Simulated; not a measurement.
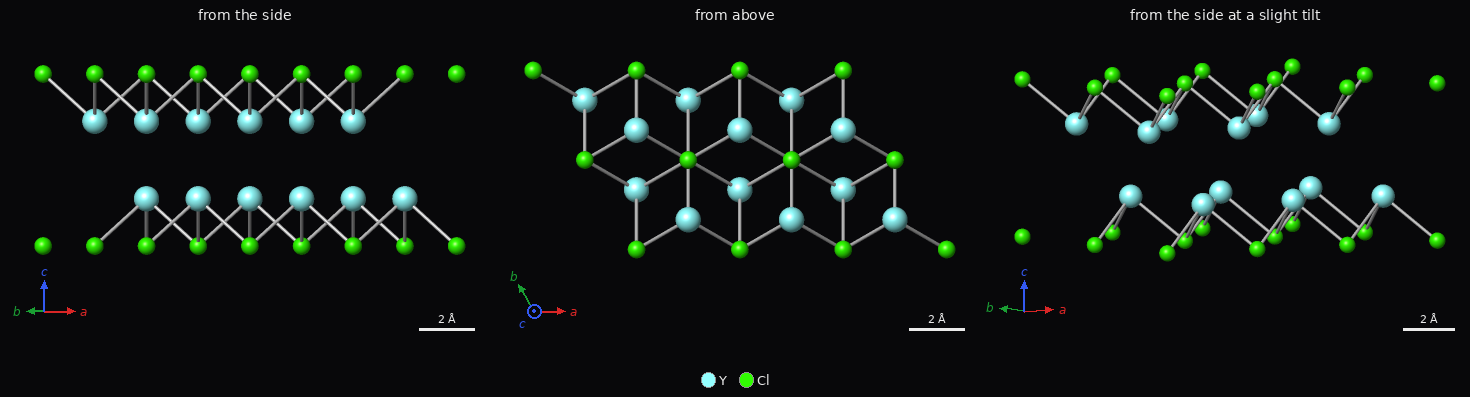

A ball-and-stick picture of a periodic slab, seen from the side, from above and from the side at a slight tilt. The surface normal points up in side views; the vacuum is left out. 3×2 cells are drawn in the plane, with atoms at the edges repeated.

The cell holds 2 Y, 2 Cl.

Question: Which species face the vacuum on either side?

Answer: The top face ends in Cl, the bottom face in Cl. The two faces are alike.

Question: How far apart are the outermost atoms along the normal?

Answer: About 6 Å from the lowest to the highest atom.

Question: What is the stacking of atomic planes, top to bottom?

Answer: Four planes: Cl / Y / Y / Cl.

Question: Describe the bonding.

Answer: About every Y there are three Cl in a trigonal pyramidal arrangement at about 2.8 Å. The coordination shell of Cl holds three Y in a trigonal pyramidal arrangement at about 2.8 Å. The contacts within bonding distance build YCl layers parallel to the surface.

The model was built from a structure type filled with these elements by a generator (whether the compound takes this form wasn't checked). The final geometry of a relaxation with the program, DFT PBE, scalar-relativistic, plane waves, PAW is shown.

Time and hardware: the PBE cell relaxation behind this (4 atoms in its input) took 2 min of wall time on one thread of Intel Xeon Platinum 8259CL (Skylake/Cascade Lake), with a peak memory of 0.71 GiB. Launch command: `dft run input.yaml --threads 1 --pin off --max-ram 3072MiB --backend cpu --events-out ev --progress --plain --runs-dir out`. The host was shared, so the time is rough. The program was a development build.
